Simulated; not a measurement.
## Si: geometry relaxation

The run: geometry relaxation of Si (12 atoms in the cell). Method and program: DFT PBE, scalar-relativistic, plane waves, PAW, no spin polarisation.

The structure was made by a generator, so it may or may not be a known phase.

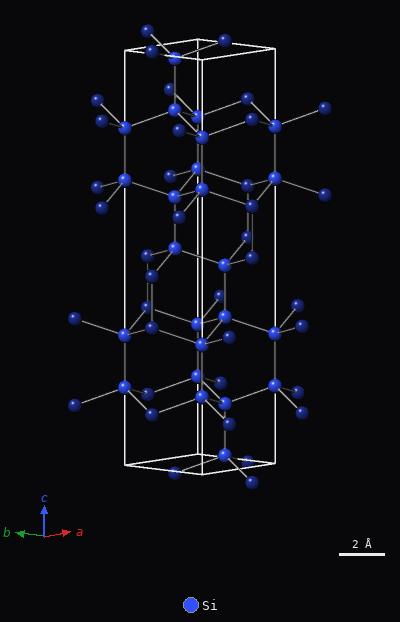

**Figure 1.** The starting structure (ball-and-stick view of the cell of the calculation, seen at an oblique angle; neighbours outside the cell are drawn fainter). Near neighbours in the crystal (not all of them lie inside the picture): Si has 4 Si at 2.37 to 2.39 Å.

The input
```yaml
crystal:
  lattice:
    - [3.8619382063, 0.0, 0.0]
    - [-1.9309691032, 3.3445365945, 0.0]
    - [0.0, 0.0, 18.9894708]
  atoms:
    - { symbol: Si, position: [0.0, 0.0, 0.812817] }
    - { symbol: Si, position: [0.0, 0.0, 0.312817] }
    - { symbol: Si, position: [0.3333333333, 0.6666666667, 0.979189] }
    - { symbol: Si, position: [0.6666666667, 0.3333333333, 0.479189] }
    - { symbol: Si, position: [0.3333333333, 0.6666666667, 0.64539] }
    - { symbol: Si, position: [0.6666666667, 0.3333333333, 0.14539] }
    - { symbol: Si, position: [0.0, 0.0, 0.687183] }
    - { symbol: Si, position: [0.0, 0.0, 0.187183] }
    - { symbol: Si, position: [0.3333333333, 0.6666666667, 0.85461] }
    - { symbol: Si, position: [0.6666666667, 0.3333333333, 0.35461] }
    - { symbol: Si, position: [0.3333333333, 0.6666666667, 0.520811] }
    - { symbol: Si, position: [0.6666666667, 0.3333333333, 0.020811] }
basis:
  ecutwfc: 420
kpoints:
  mp_grid: { grid: [12, 12, 2] }
hamiltonian:
  xc: pbe
scf:
  occupations: { method: fixed }
output:
  forces: true
  stress: true
  eigenvalues: true
relax:
  adjacent_minimum: "off"
  f_tol: 0.001
  max_steps: 60
  cell: { stress_tol: 0.01 }
```

Machine: 4 threads of Arm Neoverse V1, 24 GiB of memory available, shared host.

Command:
```bash
dft run input.yaml --threads 4 --pin off --max-ram 8192MiB --backend cpu --events-out ev --progress --plain --runs-dir out
```

Log
```
Engine: dft, aarch64-unknown-linux-gnu
Pseudopotentials: kind: paw
Pseudopotential: Si, paw, valence charge 4, recommended cutoff 420 eV (normal), Si.paw
Functional definition: PBE
  parameter kappa = 0.804
  parameter beta = 0.06672455060314922
  exchange = pbe_x(kappa = kappa, mu = beta*pi^2/3)
  correlation = pbe_c(beta = beta)
Crystal: 12 atoms, lattice volume = 245.275 Å³
Basis set: ecut = 420 eV, 4827 PW (Γ), exchange–correlation on 54×54×256 points (8 copies of the dense FFT grid, shifted against one another)
Bands: 36, of which v1, the nominal top of the filled ones, is band 24 counted from 1 (23 counted from 0)
Symmetry: 24 space group operations
Space group: P63/mmc (ITA 194), of the structure as read, at distance tolerance 6.3e-5 Å
k-points: 38 of 288
Non-local potential: Si, projectors of the file, l = 0: 2, l = 1: 2, l = 2: 2
PAW form: soft (Blöchl's): semilocal exchange-correlation on the pseudo side does not see the compensation charge
PAW one-centre angular grid: Si, 110 points (default); XC on 64 Gauss nodes
Initial density: superposition of atomic densities (neutral atoms: chi_scale 0, normalization atom), corrected by the library's trained network
Initial wavefunctions: pseudopotential atomic-orbital guess
Functional: x = pbe(κ = 0.804, μ = 0.2195149727645171), c = pbe(β = 0.06672455060314922)
SCF iter   1: F=—  HF=-7629.695892 eV  |F-HF|=—  |Δ(HF+E_count)|=         —  Δρ=1.37e-3  dr2=4.28e-3  ethr=1.77e-3  ⟨swp⟩=5.1  Hψ=5723  notcnv=0  defer=346
preconditioner: auto → Resta (q_TF=auto, 2.079 Å⁻¹)  ε∞=5.4  [insulator: Δε(μ)=0.602 eV  Ē_g=7.838 eV  n_scr=42 (ndim 8)  ℏωp=16.4 eV  f_vac=0.000  ε∞_Penn≈5.4]
SCF iter   2: F=—  HF=-7629.697643 eV  |F-HF|=—  |Δ(HF+E_count)|=   1.75e-3  Δρ=7.11e-4  dr2=1.11e-3  ethr=8.91e-6  ⟨swp⟩=2.5  Hψ=2607  notcnv=0  defer=379
SCF iter   3: F=—  HF=-7629.698064 eV  |F-HF|=—  |Δ(HF+E_count)|=   4.22e-4  Δρ=1.25e-4  dr2=5.04e-5  ethr=2.32e-6  ⟨swp⟩=2.5  Hψ=1983  notcnv=0  defer=379
SCF iter   4: F=—  HF=-7629.698151 eV  |F-HF|=—  |Δ(HF+E_count)|=   8.66e-5  Δρ=2.90e-5  dr2=3.33e-6  ethr=1.05e-7  ⟨swp⟩=2.6  Hψ=2113  notcnv=0  defer=313
SCF iter   5: F=—  HF=-7629.698155 eV  |F-HF|=—  |Δ(HF+E_count)|=   3.70e-6  Δρ=1.01e-5  dr2=4.52e-7  ethr=6.93e-9  ⟨swp⟩=2.0  Hψ=2061  notcnv=0  defer=313
SCF iter   6: F=-7629.698155 eV  HF=-7629.698155 eV  |F-HF|=3.15e-8  |Δ(HF+E_count)|=   6.02e-8  Δρ=3.10e-6  dr2=2.72e-8  ethr=2.08e-10  ⟨swp⟩=14.4  Hψ=8952  notcnv=0
SCF 1 converged in 6 iterations: F = -7629.698155 eV  dr2 = 2.72e-8
  greatest PAW one-centre occupation: 0.633 electrons in one spin orbital (limit 2), on the Si atom at site 7 (counted from 0), in its partial waves of l = 0
relax step   1: F+E_penalty+E_count = -7629.69815478 eV  Δ(F+E_penalty+E_count) = +0.000e0 eV  max|allowed force component| = 4.290e-3 eV/Å  Δτ_max = 0.0000 Å  P = +0.005 GPa  Ω = 245.275 Å³  (6 SCF iters, dr2 threshold 1.00e-7 eV, accepted)
Crystal: 12 atoms, lattice volume = 245.286 Å³
Initial density: handed on by an earlier stage of this run
Initial wavefunctions: those handed on with the density
iter 1 solved again at ethr=3.61e-10 eV; its pass at ethr=3.10e-3 eV (dr2=1.73e-7 eV) is discarded
SCF iter   1: F=—  HF=-7629.698155 eV  |F-HF|=—  |Δ(HF+E_count)|=         —  Δρ=8.38e-6  dr2=1.94e-7  ethr=3.61e-10  ⟨swp⟩=2.8  Hψ=5064  notcnv=0
preconditioner: auto → Resta (q_TF=auto, 2.079 Å⁻¹)  ε∞=5.4  [insulator: Δε(μ)=0.604 eV  Ē_g=7.818 eV  n_scr=42 (ndim 8)  ℏωp=16.4 eV  f_vac=0.000  ε∞_Penn≈5.4]
SCF iter   2: F=—  HF=-7629.698156 eV  |F-HF|=—  |Δ(HF+E_count)|=   1.05e-6  Δρ=5.26e-6  dr2=7.54e-8  ethr=3.61e-10  ⟨swp⟩=2.0  Hψ=2071  notcnv=0
SCF iter   3: F=—  HF=-7629.698156 eV  |F-HF|=—  |Δ(HF+E_count)|=   1.69e-8  Δρ=1.55e-6  dr2=1.60e-8  ethr=1.57e-10  ⟨swp⟩=2.2  Hψ=1733  notcnv=0
SCF iter   4: F=—  HF=-7629.698156 eV  |F-HF|=—  |Δ(HF+E_count)|=  9.00e-11  Δρ=7.07e-7  dr2=1.58e-9  ethr=3.34e-11  ⟨swp⟩=2.1  Hψ=1554  notcnv=0
SCF iter   5: F=-7629.698156 eV  HF=-7629.698156 eV  |F-HF|=3.46e-11  |Δ(HF+E_count)|=   1.38e-9  Δρ=2.40e-7  dr2=1.61e-10  ethr=2.40e-12  ⟨swp⟩=7.2  Hψ=6701  notcnv=0
SCF 2 converged in 5 iterations: F = -7629.698156 eV  dr2 = 1.61e-10
relax step   2: F+E_penalty+E_count = -7629.69815584 eV  Δ(F+E_penalty+E_count) = -1.056e-6 eV  max|allowed force component| = 7.148e-4 eV/Å  Δτ_max = 0.0002 Å  P = +0.001 GPa  Ω = 245.286 Å³  energy of the carried Pulay correction = -1.456e-6 eV  (5 SCF iters, dr2 threshold 1.15e-9 eV, accepted)
Initial wavefunctions: pseudopotential atomic-orbital guess (no wavefunctions were taken with the density)
iter 1 solved again at ethr=6.56e-8 eV; its pass at ethr=3.10e-3 eV (dr2=3.15e-5 eV) is discarded
SCF iter   1: F=—  HF=-7629.698099 eV  |F-HF|=—  |Δ(HF+E_count)|=         —  Δρ=3.28e-6  dr2=2.59e-8  ethr=6.56e-8  ⟨swp⟩=3.2  Hψ=9248  notcnv=0  defer=378
preconditioner: auto → Resta (q_TF=auto, 2.079 Å⁻¹)  ε∞=5.4  [insulator: Δε(μ)=0.604 eV  Ē_g=7.839 eV  n_scr=42 (ndim 8)  ℏωp=16.4 eV  f_vac=0.000  ε∞_Penn≈5.4]
SCF iter   2: F=—  HF=-7629.698157 eV  |F-HF|=—  |Δ(HF+E_count)|=   5.85e-5  Δρ=1.47e-6  dr2=9.19e-9  ethr=5.39e-11  ⟨swp⟩=3.2  Hψ=2882  notcnv=0  defer=358
SCF iter   3: F=—  HF=-7629.698157 eV  |F-HF|=—  |Δ(HF+E_count)|=  8.19e-10  Δρ=9.46e-7  dr2=2.77e-9  ethr=1.91e-11  ⟨swp⟩=1.0  Hψ=1167  notcnv=0  defer=358
SCF iter   4: F=—  HF=-7629.698157 eV  |F-HF|=—  |Δ(HF+E_count)|=  2.20e-10  Δρ=5.31e-7  dr2=6.80e-10  ethr=5.77e-12  ⟨swp⟩=1.2  Hψ=1244  notcnv=0  defer=358
SCF iter   5: F=—  HF=-7629.698157 eV  |F-HF|=—  |Δ(HF+E_count)|=  7.28e-12  Δρ=3.88e-8  dr2=2.83e-11  ethr=1.42e-12  ⟨swp⟩=2.5  Hψ=1931  notcnv=0  defer=358
SCF iter   6: F=—  HF=-7629.698157 eV  |F-HF|=—  |Δ(HF+E_count)|=    0.00e0  Δρ=1.48e-7  dr2=5.67e-11  ethr=1.00e-12  ⟨swp⟩=1.0  Hψ=1166  notcnv=0  defer=358
SCF iter   7: F=—  HF=-7629.698157 eV  |F-HF|=—  |Δ(HF+E_count)|=  6.37e-12  Δρ=1.27e-7  dr2=3.90e-11  ethr=1.00e-12  ⟨swp⟩=1.0  Hψ=1166  notcnv=0  defer=358
SCF iter   8: F=—  HF=-7629.698157 eV  |F-HF|=—  |Δ(HF+E_count)|=  5.46e-12  Δρ=7.37e-8  dr2=1.29e-11  ethr=1.00e-12  ⟨swp⟩=1.0  Hψ=1166  notcnv=0  defer=358
SCF iter   9: F=-7629.698157 eV  HF=-7629.698157 eV  |F-HF|=0.00e0  |Δ(HF+E_count)|=  9.09e-13  Δρ=3.90e-8  dr2=3.64e-12  ethr=1.00e-12  ⟨swp⟩=15.1  Hψ=9169  notcnv=0
SCF 3 converged in 9 iterations: F = -7629.698157 eV  dr2 = 3.64e-12
relax step   3: F+E_penalty+E_count = -7629.69815727 eV  Δ(F+E_penalty+E_count) = -1.433e-6 eV  max|allowed force component| = 7.168e-4 eV/Å  Δτ_max = 0.0000 Å  P = +0.001 GPa  Ω = 245.286 Å³  stress off target by 7.94e-3 GPa  SCF on the basis re-selected at this cell (its energy is not comparable with the rows above)  (9 SCF iters)
```

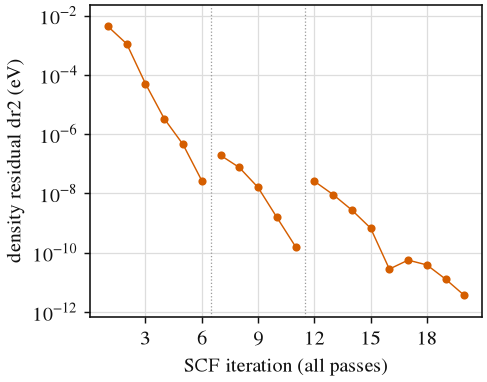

**Figure 2.** Convergence of the self-consistent field: density residual dr2 against the SCF iteration. The dotted lines part the SCF passes of the relaxation: geometry steps, rejected trials and re-solves on a re-selected basis. The passes take 6, 5 and 9 iterations.

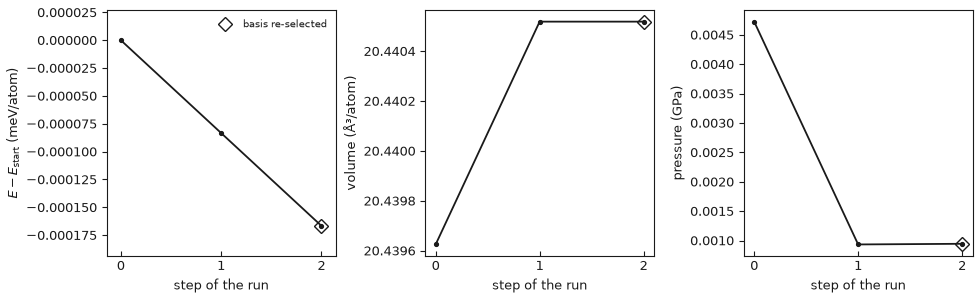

**Figure 3.** Progress of the relaxation, step by step (the first geometry is step 0 here and step 1 in the log). Over 1 geometry step the energy falls by next to nothing (0.0 meV per atom). Largest force component: 0.0043 eV/Å at the start, 0.00072 eV/Å at the end. The pressure goes from 0.00 to 0.00 GPa. The atoms keep their places (all moves are under 0.005 Å). The cell stays as it was. The space group stays P6_3/mmc (No. 194). A last SCF at the same geometry on a re-selected plane-wave basis shifts the energy by next to nothing (0.0 meV per atom). (Atoms are counted from 1 in the order of the input.)

```
basis re-selected at this cell: Δ(F+E_penalty+E_count) = -1.433e-6 eV, ΔP = +0.000 GPa vs the last step (what re-selecting the basis moved, of the pressure what is left beyond the Pulay correction that the steps carried, after the strain that the cell walked since its last selection, with what the two solves' SCF thresholds leave and, on support functions, any second-order correction that the steps lacked; it is no measure of the basis error at this ecutwfc). This SCF's stress stands 7.94e-3 GPa from its target on what of the cell is left free (relax.cell.stress_tol is 1.00e-2 GPa) and its largest allowed force component is 7.17e-4 eV/Å (relax.f_tol is 1.00e-3 eV/Å): within both
SCF converged after 9 iterations
Free energy (F): -7629.698157 eV
Harris-Foulkes:  -7629.698157 eV  (|F-HF|=0.00e0)
Internal energy: -7629.698157 eV  (E = F + TS)
E sigma→0 (E₀):  -7629.698157 eV
Fermi energy:    6.087354 eV
--- Per-component energies (eV) ---
  E_band       = 48.316301
  E_kinetic    = 480.873500
  E_local      = -337.525729  (includes V_loc(G=0)·N_el)
  E_nonlocal   = 310.460748
  E_hartree    = 91.507042
  E_xc         = -660.758516
  E_vxc        = -558.963658  (∫ρ·V_xc dr)
  E_paw        = -6153.181120  (= ΣΔE_a)
  E_vpaw       = -29.542723  (= ΣTr[D̂ρ^β])
  E_aug_tail   = 0.000076  (compensation charges beyond the density's cutoff)
  E_ewald      = -1361.074158
  E_smearing   = -0.000000  (= −TS)
  E_closure    = 0.000000  (closes the sum)
  Σ components = -7629.698157   (vs F -7629.698157, Δ=0.00e0)
--- Forces (eV/Å), atoms counted from 1 ---
  atom   1  Si    -0.00000000    -0.00000000     0.00024044
  atom   2  Si     0.00000000     0.00000000     0.00024044
  atom   3  Si     0.00000000    -0.00000000     0.00067653
  atom   4  Si    -0.00000000     0.00000000     0.00067653
  atom   5  Si    -0.00000000     0.00000000     0.00071677
  atom   6  Si     0.00000000    -0.00000000     0.00071677
  atom   7  Si     0.00000000    -0.00000000    -0.00024044
  atom   8  Si     0.00000000     0.00000000    -0.00024044
  atom   9  Si    -0.00000000     0.00000000    -0.00071677
  atom  10  Si     0.00000000    -0.00000000    -0.00071677
  atom  11  Si     0.00000000    -0.00000000    -0.00067653
  atom  12  Si    -0.00000000     0.00000000    -0.00067653
  max |Σ_I F_I| component: 5.55e-17 eV/Å
--- Stress (GPa, compression-positive) ---
       -0.002557      -0.000000       0.000000
        0.000000      -0.002557       0.000000
        0.000000       0.000000       0.007944
  P = ⅓ Tr σ = 0.0009 GPa (0.009 kbar)
--- Band table (eV; the first three rows and the last of 38) ---
  k-point 0: bands = ["-5.8136", "-5.4673", "-5.4522", "-4.4699", "-4.4653", "-3.5451", "-0.8626", "0.7165", "0.7396", "3.6183", "3.6298", "4.8023", "4.8023", "4.9887", "4.9887", "5.0641", "5.0641", "5.5674", "5.5674", "5.6755", "5.6755", "5.9836", "6.0874", "6.0874", "7.3756", "7.5469", "7.7750", "8.2507", "8.4520", "8.4520", "8.5146", "8.6074", "8.8730", "8.8730", "9.2091", "9.2091"]
  k-point 1: bands = ["-5.7244", "-5.7244", "-5.0307", "-5.0307", "-3.8658", "-3.8658", "-0.3738", "-0.3738", "2.1062", "2.1062", "4.8576", "4.8576", "4.8576", "4.8576", "5.1256", "5.1256", "5.2904", "5.2904", "5.2904", "5.2904", "5.9426", "5.9426", "5.9426", "5.9426", "7.4363", "7.4363", "7.9898", "7.9898", "8.6238", "8.6238", "8.6238", "8.6238", "8.7134", "8.7134", "9.3138", "9.3138"]
  k-point 2: bands = ["-5.7340", "-5.3880", "-5.3732", "-4.3915", "-4.3873", "-3.4648", "-0.8235", "0.7428", "0.7662", "3.5564", "3.5644", "4.1268", "4.3614", "4.4367", "4.6126", "4.8347", "4.8813", "5.0462", "5.1562", "5.4578", "5.4850", "5.5369", "5.8642", "5.9801", "7.8730", "7.9920", "8.2601", "8.3675", "8.6528", "8.6847", "8.7626", "8.8052", "8.8932", "9.0997", "9.1084", "9.3535"]
  k-point 37: bands = ["-2.6837", "-2.6837", "-2.5753", "-2.5753", "-2.5448", "-2.5448", "-0.9175", "-0.9175", "-0.7509", "-0.7509", "-0.5211", "-0.5211", "1.5289", "1.5289", "1.8589", "1.8589", "2.2308", "2.2308", "3.3275", "3.3275", "3.6428", "3.6428", "3.8752", "3.8752", "7.9742", "7.9742", "8.1201", "8.1201", "8.3178", "8.3178", "10.9357", "10.9357", "10.9937", "10.9937", "11.1660", "11.1660"]
--- Relaxed structure (2 steps of the walk, 2 accepted, 1 SCFs on fresh bases) ---
  F+E_penalty+E_count = -7629.69815727 eV   max|allowed force component| = 7.168e-4 eV/Å   (the final SCF, on the basis selected at the relaxed cell)
  cell:  # Å, volume = 245.2862 Å³
    - [3.862016014943593, 2.8868122513225136e-11, 0.0]
    - [-1.9310080074967972, 3.3446039787490602, 0.0]
    - [0.0, 0.0, 18.989537325287788]
  atoms:
    - { symbol: Si, position: [-4.77018881151103e-34, 9.853323574061593e-34, 0.8128194523264749] }
    - { symbol: Si, position: [3.0986840750708847e-34, -1.1644836951141786e-33, 0.3128194523264749] }
    - { symbol: Si, position: [0.33333333333333326, 0.6666666666666665, 0.9791971091503483] }
    - { symbol: Si, position: [0.6666666666666666, 0.3333333333333333, 0.4791971091503484] }
    - { symbol: Si, position: [0.33333333333333326, 0.6666666666666665, 0.6453957068956713] }
    - { symbol: Si, position: [0.6666666666666666, 0.3333333333333333, 0.1453957068956713] }
    - { symbol: Si, position: [-4.77018881151103e-34, 9.853323574061593e-34, 0.6871805476735249] }
    - { symbol: Si, position: [3.0986840750708847e-34, -1.1644836951141786e-33, 0.18718054767352502] }
    - { symbol: Si, position: [0.33333333333333326, 0.6666666666666665, 0.8546042931043285] }
    - { symbol: Si, position: [0.6666666666666666, 0.3333333333333333, 0.35460429310432867] }
    - { symbol: Si, position: [0.33333333333333326, 0.6666666666666665, 0.5208028908496516] }
    - { symbol: Si, position: [0.6666666666666666, 0.3333333333333333, 0.02080289084965154] }
```

Trajectory as extended XYZ (Å, eV, eV/Å), 3 frames, from step=1 to step=3
```
12
Lattice="3.8619 0.0000 0.0000 -1.9310 3.3445 0.0000 0.0000 0.0000 18.9895" Properties=species:S:1:pos:R:3:forces:R:3 step=1 energy=-7629.69816 pressure_GPa=0.00
Si    0.0000    0.0000   15.4350    0.0000   0.0000   0.0015
Si    0.0000    0.0000    5.9402    0.0000   0.0000   0.0015
Si    0.0000    2.2297   18.5943    0.0000   0.0000   0.0043
Si    1.9310    1.1148    9.0995    0.0000   0.0000   0.0043
Si    0.0000    2.2297   12.2556    0.0000   0.0000   0.0034
Si    1.9310    1.1148    2.7609    0.0000   0.0000   0.0034
Si    0.0000    0.0000   13.0492    0.0000   0.0000  -0.0015
Si    0.0000    0.0000    3.5545    0.0000   0.0000  -0.0015
Si    0.0000    2.2297   16.2286    0.0000   0.0000  -0.0034
Si    1.9310    1.1148    6.7339    0.0000   0.0000  -0.0034
Si    0.0000    2.2297    9.8899    0.0000   0.0000  -0.0043
Si    1.9310    1.1148    0.3952    0.0000   0.0000  -0.0043
12
Lattice="3.8620 0.0000 0.0000 -1.9310 3.3446 0.0000 0.0000 0.0000 18.9895" Properties=species:S:1:pos:R:3:forces:R:3 step=2 energy=-7629.69816 pressure_GPa=0.00
Si    0.0000    0.0000   15.4351    0.0000   0.0000   0.0002
Si    0.0000    0.0000    5.9403    0.0000   0.0000   0.0002
Si    0.0000    2.2297   18.5945    0.0000   0.0000   0.0007
Si    1.9310    1.1149    9.0997    0.0000   0.0000   0.0007
Si    0.0000    2.2297   12.2558    0.0000   0.0000   0.0007
Si    1.9310    1.1149    2.7610    0.0000   0.0000   0.0007
Si    0.0000    0.0000   13.0492    0.0000   0.0000  -0.0002
Si    0.0000    0.0000    3.5545    0.0000   0.0000  -0.0002
Si    0.0000    2.2297   16.2285    0.0000   0.0000  -0.0007
Si    1.9310    1.1149    6.7338    0.0000   0.0000  -0.0007
Si    0.0000    2.2297    9.8898    0.0000   0.0000  -0.0007
Si    1.9310    1.1149    0.3950    0.0000   0.0000  -0.0007
12
Lattice="3.8620 0.0000 0.0000 -1.9310 3.3446 0.0000 0.0000 0.0000 18.9895" Properties=species:S:1:pos:R:3:forces:R:3 step=3 energy=-7629.69816 pressure_GPa=0.00
Si    0.0000    0.0000   15.4351    0.0000   0.0000   0.0002
Si    0.0000    0.0000    5.9403    0.0000   0.0000   0.0002
Si    0.0000    2.2297   18.5945    0.0000   0.0000   0.0007
Si    1.9310    1.1149    9.0997    0.0000   0.0000   0.0007
Si    0.0000    2.2297   12.2558    0.0000   0.0000   0.0007
Si    1.9310    1.1149    2.7610    0.0000   0.0000   0.0007
Si    0.0000    0.0000   13.0492    0.0000   0.0000  -0.0002
Si    0.0000    0.0000    3.5545    0.0000   0.0000  -0.0002
Si    0.0000    2.2297   16.2285    0.0000   0.0000  -0.0007
Si    1.9310    1.1149    6.7338    0.0000   0.0000  -0.0007
Si    0.0000    2.2297    9.8898    0.0000   0.0000  -0.0007
Si    1.9310    1.1149    0.3950    0.0000   0.0000  -0.0007
```

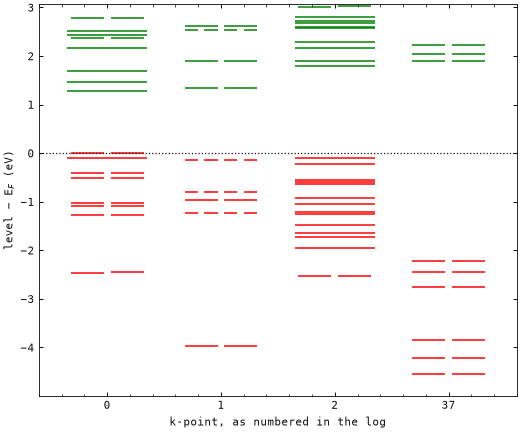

**Figure 4.** Kohn–Sham levels near the Fermi level (dotted) at the few k-points that the log prints; levels within 0.02 eV of each other stand side by side. Among these points the highest filled and lowest empty levels are 1.29 eV apart; the gap on the full mesh, 0.60 eV, has an edge at a point that isn't printed.

Summary

- outcome: converged
- space group (tolerance 0.01 Å): P6₃/mmc (194)
- electrons treated: 48
- free energy: −7629.6982 eV
- Fermi energy: 6.087 eV
- gap on the k-point mesh: 0.60 eV
- pressure: 0.00 GPa
- final volume: 245.29 Å³
- largest force (length of the vector) at the end: 0.001 eV/Å
- final cell: a = 3.862 Å, b = 3.862 Å, c = 18.990 Å, α = 90.00°, β = 90.00°, γ = 120.00°
- wall time: 20 s (CPU time 77 s)
- peak memory: 0.75 GiB
